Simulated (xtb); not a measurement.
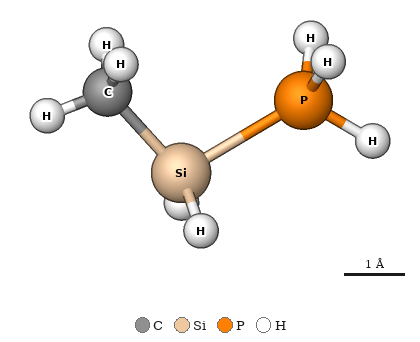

**Figure 1.** The structure as given in the input (ball-and-stick view, seen at a tilt).

Run report: CH8PSi (charge +1), geometry relaxation (part 1 of 4)

- system: CH8PSi, charge +1, SMILES C[SiH2][PH3+]
- method: GFN1-xTB (xtb 6.7.1)

The geometry comes from this level: GFN2-xTB.

The program's output
```
* xtb version 6.7.1
   ID    Z sym.   atoms
    1    6 C      1
    2   14 Si     2
    3   15 P      3
    4    1 H      4-11

           -------------------------------------------------
          |                Calculation Setup                |
           -------------------------------------------------

          program call               : xtb geom.xyz --ohess vtight --chrg 1 --gfn 1 -P 1
          coordinate file            : geom.xyz
          omp threads                :                     1

           -------------------------------------------------
          |                 G F N 1 - x T B                 |
           -------------------------------------------------

      * Hamiltonian:
        H0-scaling (s, p, d)           1.850000    2.250000    2.000000
        zeta-weighting                 0.000000
      * Dispersion:
        s8                             2.400000
        a1                             0.630000
        a2                             5.000000
        s9                             0.000000
      * Repulsion:
        kExp                           1.500000
        rExp                           1.000000
      * Coulomb:
        alpha                          2.000000
        third order                    atomic
        anisotropic                    false
      * Halogen bond correction:
        rad-scale                      1.300000
        damping                        0.440000

          ...................................................
          :                      SETUP                      :
          :.................................................:
          :  # basis functions                  40          :
          :  # atomic orbitals                  38          :
          :  # shells                           24          :
          :  # electrons                        20          :
          :  # halogen bonds                     0          :
          :  max. iterations                   250          :
          :  Hamiltonian                  GFN1-xTB          :
          :  restarted?                      false          :
          :  GBSA solvation                  false          :
          :  PC potential                    false          :
          :  electronic temp.          300.0000000     K    :
          :  accuracy                    1.0000000          :
          :  -> integral cutoff          0.2500000E+02      :
          :  -> integral neglect         0.1000000E-07      :
          :  -> SCF convergence          0.1000000E-05 Eh   :
          :  -> wf. convergence          0.2000000E-04 e    :
          :  Broyden damping             0.4000000          :
          :  net charge                          1          :
          :  unpaired electrons                  0          :
          ...................................................

 iter      E             dE          RMSdq      gap      omega  full diag
   1    -10.5554760 -0.105555E+02  0.584E+00    6.27       0.0  T
   2    -10.5874447 -0.319686E-01  0.340E+00    5.17       1.0  T
   3    -10.5665854  0.208593E-01  0.137E+00    5.73       1.0  T
   4    -10.5945968 -0.280114E-01  0.268E-01    5.38       1.0  T
   5    -10.5948680 -0.271147E-03  0.115E-01    5.43       1.0  T
   6    -10.5949784 -0.110421E-03  0.181E-02    5.42       1.7  T
   7    -10.5949818 -0.345100E-05  0.711E-03    5.42       4.2  T
   8    -10.5949825 -0.620894E-06  0.246E-03    5.42      12.3  T
   9    -10.5949825 -0.911560E-07  0.861E-04    5.42      35.0  T
  10    -10.5949826 -0.118241E-07  0.823E-05    5.42     366.2  T
  11    -10.5949826  0.944844E-10  0.101E-04    5.42     299.1  T

   *** convergence criteria satisfied after 11 iterations ***

         #    Occupation            Energy/Eh            Energy/eV
      -------------------------------------------------------------
         1        2.0000           -0.9905241             -26.9535
       ...           ...                  ...                  ...
         4        2.0000           -0.7286264             -19.8269
         5        2.0000           -0.7279022             -19.8072
         6        2.0000           -0.6903141             -18.7844
         7        2.0000           -0.6882470             -18.7282
         8        2.0000           -0.6679783             -18.1766
         9        2.0000           -0.6495670             -17.6756
        10        2.0000           -0.6297949             -17.1376 (HOMO)
        11                         -0.4306349             -11.7182 (LUMO)
        12                         -0.4274394             -11.6312
        13                         -0.4090383             -11.1305
        14                         -0.3699180             -10.0660
        15                         -0.3394260              -9.2363
       ...                                ...                  ...
        38                          1.3388847              36.4329
      -------------------------------------------------------------
                  HL-Gap            0.1991599 Eh            5.4194 eV
             Fermi-level           -0.5302149 Eh          -14.4279 eV

 SCC (total)                   0 d,  0 h,  0 min,  0.011 sec
 SCC setup                      ...        0 min,  0.000 sec (  0.897%)
 Dispersion                     ...        0 min,  0.000 sec (  0.432%)
 classical contributions        ...        0 min,  0.000 sec (  0.174%)
 integral evaluation            ...        0 min,  0.003 sec ( 24.239%)
 iterations                     ...        0 min,  0.003 sec ( 27.960%)
 molecular gradient             ...        0 min,  0.005 sec ( 44.616%)
 printout                       ...        0 min,  0.000 sec (  1.570%)

         :::::::::::::::::::::::::::::::::::::::::::::::::::::
         ::                     SUMMARY                     ::
         :::::::::::::::::::::::::::::::::::::::::::::::::::::
         :: total energy             -10.483783267726 Eh    ::
         :: gradient norm              0.024064241783 Eh/a0 ::
         :: HOMO-LUMO gap              5.419417833463 eV    ::
         ::.................................................::
         :: SCC energy               -10.594982558056 Eh    ::
         :: -> electrostatic           0.097912238840 Eh    ::
         :: repulsion energy           0.114807596988 Eh    ::
         :: dispersion energy         -0.003608306658 Eh    ::
         :: halogen bond corr.         0.000000000000 Eh    ::
         :: add. restraining           0.000000000000 Eh    ::
         :: total charge               1.000000000000 e     ::
         :::::::::::::::::::::::::::::::::::::::::::::::::::::

      -----------------------------------------------------------
     |                   =====================                   |
     |                        A N C O P T                        |
     |                   =====================                   |
     |               Approximate Normal Coordinate               |
     |                Rational Function Optimizer                |
      -----------------------------------------------------------
      -----------------------------------------------------------
     |                   =====================                   |
     |                        A N C O P T                        |
     |                   =====================                   |
     |               Approximate Normal Coordinate               |
     |                Rational Function Optimizer                |
      -----------------------------------------------------------

          ...................................................
          :                      SETUP                      :
          :.................................................:
          :   optimization level         verytight          :
          :   max. optcycles                   220          :
          :   ANC micro-cycles                  20          :
          :   degrees of freedom                27          :
          :.................................................:
          :   RF solver                   davidson          :
          :   write xtbopt.log                true          :
          :   linear?                        false          :
          :   energy convergence         0.1000000E-06 Eh   :
          :   grad. convergence          0.2000000E-03 Eh/α :
          :   maxmium RF displ.          1.0000000          :
          :   Hlow (freq-cutoff)         0.1000000E-01      :
          :   Hmax (freq-cutoff)         5.0000000          :
          :   S6 in model hess.         20.0000000          :
          ...................................................

generating ANC from exact Hessian ...
Using Lindh-Hessian (1995)
 Shifting diagonal of input Hessian by    1.0539028623040486E-002
 Lowest  eigenvalues of input Hessian
    0.010000    0.000000    0.000000    0.000000    0.000000    0.000000
    0.000000    0.011257    0.011876    0.013386    0.013510    0.015923
    0.016159    0.024513    0.031592    0.036128    0.051708    0.051802
 Highest eigenvalues
    0.633939    0.767317    0.768053    0.967362    1.068304    1.077598

........................................................................
.............................. CYCLE    1 ..............................
........................................................................

 iter      E             dE          RMSdq      gap      omega  full diag
   1    -10.5949826 -0.105950E+02  0.441E-06    5.42       0.0  T
   2    -10.5949826 -0.209610E-12  0.142E-06    5.42   21284.1  T
   3    -10.5949826 -0.408562E-13  0.643E-07    5.42   46890.5  T
     SCC iter.                  ...        0 min,  0.001 sec
     gradient                   ...        0 min,  0.005 sec
 * total energy  :   -10.4837833 Eh     change       -0.1681411E-09 Eh
   gradient norm :     0.0240631 Eh/α   predicted     0.0000000E+00 (-100.00%)
   displ. norm   :     0.2483637 α      lambda       -0.3556572E-02
   maximum displ.:     0.1318643 α      in ANC's #7, #15, #10, ...

........................................................................
.............................. CYCLE    2 ..............................
........................................................................

 iter      E             dE          RMSdq      gap      omega  full diag
   1    -10.5973231 -0.105973E+02  0.171E-01    5.31       0.0  T
   2    -10.5975264 -0.203296E-03  0.956E-02    5.17       1.0  T
   3    -10.5976592 -0.132718E-03  0.588E-02    5.22       1.0  T
   4    -10.5976744 -0.152220E-04  0.188E-02    5.19       1.6  T
   5    -10.5976771 -0.274119E-05  0.665E-03    5.19       4.5  T
   6    -10.5976774 -0.326434E-06  0.176E-03    5.19      17.1  T
   7    -10.5976775 -0.385136E-08  0.265E-04    5.19     113.7  T
   8    -10.5976775 -0.385722E-09  0.373E-05    5.19     808.4  T
   9    -10.5976775 -0.616929E-11  0.107E-05    5.19    2810.4  T
     SCC iter.                  ...        0 min,  0.002 sec
     gradient                   ...        0 min,  0.005 sec
 * total energy  :   -10.4850783 Eh     change       -0.1295068E-02 Eh
   gradient norm :     0.0146029 Eh/α   predicted    -0.1887977E-02 (  45.78%)
   displ. norm   :     0.0960949 α      lambda       -0.6846952E-03
   maximum displ.:     0.0690238 α      in ANC's #2, #4, #15, ...

........................................................................
.............................. CYCLE    3 ..............................
........................................................................

 iter      E             dE          RMSdq      gap      omega  full diag
   1    -10.5978071 -0.105978E+02  0.516E-02    5.27       0.0  T
   2    -10.5978226 -0.154498E-04  0.235E-02    5.32       1.3  T
   3    -10.5978298 -0.719319E-05  0.207E-02    5.31       1.5  T
   4    -10.5978320 -0.223004E-05  0.672E-03    5.31       4.5  T
   5    -10.5978323 -0.301110E-06  0.173E-03    5.31      17.4  T
   6    -10.5978323 -0.272621E-07  0.554E-04    5.31      54.4  T
   7    -10.5978323 -0.143021E-08  0.638E-05    5.31     472.2  T
   8    -10.5978323 -0.261551E-10  0.875E-06    5.31    3444.4  T
     SCC iter.                  ...        0 min,  0.002 sec
     gradient                   ...        0 min,  0.005 sec
 * total energy  :   -10.4854478 Eh     change       -0.3695044E-03 Eh
   gradient norm :     0.0037751 Eh/α   predicted    -0.3455079E-03 (  -6.49%)
   displ. norm   :     0.0805524 α      lambda       -0.1074663E-03
   maximum displ.:     0.0743266 α      in ANC's #2, #9, #14, ...

........................................................................
.............................. CYCLE    4 ..............................
........................................................................

 iter      E             dE          RMSdq      gap      omega  full diag
   1    -10.5982819 -0.105983E+02  0.957E-03    5.33       0.0  T
   2    -10.5982822 -0.371123E-06  0.437E-03    5.33       6.9  T
   3    -10.5982823 -0.244332E-07  0.221E-03    5.33      13.7  T
   4    -10.5982823 -0.151189E-07  0.565E-04    5.33      53.4  T
   5    -10.5982823 -0.157364E-09  0.343E-04    5.33      88.0  T
   6    -10.5982823 -0.124659E-08  0.883E-05    5.33     341.3  T
   7    -10.5982823 -0.181917E-10  0.131E-05    5.33    2301.5  T
     SCC iter.                  ...        0 min,  0.002 sec
     gradient                   ...        0 min,  0.005 sec
 * total energy  :   -10.4855285 Eh     change       -0.8067007E-04 Eh
   gradient norm :     0.0019648 Eh/α   predicted    -0.5408153E-04 ( -32.96%)
   displ. norm   :     0.1435985 α      lambda       -0.7489658E-04
   maximum displ.:     0.1320606 α      in ANC's #2, #9, #7, ...

........................................................................
.............................. CYCLE    5 ..............................
........................................................................

 iter      E             dE          RMSdq      gap      omega  full diag
   1    -10.5986379 -0.105986E+02  0.158E-02    5.33       0.0  T
   2    -10.5986404 -0.256088E-05  0.861E-03    5.32       3.5  T
   3    -10.5986412 -0.786985E-06  0.403E-03    5.33       7.5  T
   4    -10.5986413 -0.961125E-07  0.140E-03    5.32      21.5  T
   5    -10.5986413 -0.850399E-08  0.525E-04    5.32      57.4  T
   6    -10.5986413 -0.183026E-08  0.116E-04    5.32     260.4  T
   7    -10.5986413 -0.984635E-11  0.140E-05    5.32    2150.6  T
     SCC iter.                  ...        0 min,  0.002 sec
     gradient                   ...        0 min,  0.005 sec
 * total energy  :   -10.4856037 Eh     change       -0.7519868E-04 Eh
   gradient norm :     0.0033854 Eh/α   predicted    -0.3779274E-04 ( -49.74%)
   displ. norm   :     0.0551385 α      lambda       -0.3446080E-04
   maximum displ.:     0.0540995 α      in ANC's #2, #9, #10, ...

........................................................................
.............................. CYCLE    6 ..............................
........................................................................

 iter      E             dE          RMSdq      gap      omega  full diag
   1    -10.5988146 -0.105988E+02  0.466E-03    5.31       0.0  T
   2    -10.5988148 -0.157770E-06  0.223E-03    5.31      13.5  T
   3    -10.5988148 -0.194070E-07  0.157E-03    5.32      19.2  T
   4    -10.5988148 -0.823150E-08  0.325E-04    5.31      92.9  T
   5    -10.5988148 -0.186486E-08  0.266E-04    5.32     113.2  T
   6    -10.5988148 -0.453367E-09  0.369E-05    5.32     817.1  T
   7    -10.5988148 -0.547473E-11  0.624E-06    5.32    4830.4  T
     SCC iter.                  ...        0 min,  0.002 sec
     gradient                   ...        0 min,  0.005 sec
 * total energy  :   -10.4856326 Eh     change       -0.2887747E-04 Eh
   gradient norm :     0.0020593 Eh/α   predicted    -0.1728153E-04 ( -40.16%)
   displ. norm   :     0.0528147 α      lambda       -0.2712786E-04
   maximum displ.:     0.0511453 α      in ANC's #2, #7, #4, ...

........................................................................
.............................. CYCLE    7 ..............................
........................................................................

 iter      E             dE          RMSdq      gap      omega  full diag
   1    -10.5987477 -0.105987E+02  0.389E-03    5.30       0.0  T
   2    -10.5987478 -0.659006E-07  0.227E-03    5.30      13.3  T
   3    -10.5987478 -0.541962E-08  0.135E-03    5.30      22.4  T
   4    -10.5987478 -0.193873E-07  0.390E-04    5.30      77.3  T
   5    -10.5987478 -0.132964E-09  0.147E-04    5.30     204.8  T
   6    -10.5987478 -0.116252E-09  0.165E-05    5.30    1832.6  T
     SCC iter.                  ...        0 min,  0.001 sec
     gradient                   ...        0 min,  0.005 sec
 * total energy  :   -10.4856533 Eh     change       -0.2069796E-04 Eh
   gradient norm :     0.0005569 Eh/α   predicted    -0.1360231E-04 ( -34.28%)
   displ. norm   :     0.0564147 α      lambda       -0.1126832E-04
   maximum displ.:     0.0561452 α      in ANC's #2, #10, #17, ...

........................................................................
.............................. CYCLE    8 ..............................
........................................................................
```

The xtb run behind this (11 atoms in its input) took 1 s (wall time) on one thread of Intel Xeon Platinum 8559C (Emerald Rapids). Command: `xtb geom.xyz --ohess vtight --chrg 1 --gfn 1 -P 1 | tee xtb.out`. The host was shared, so the time is rough.
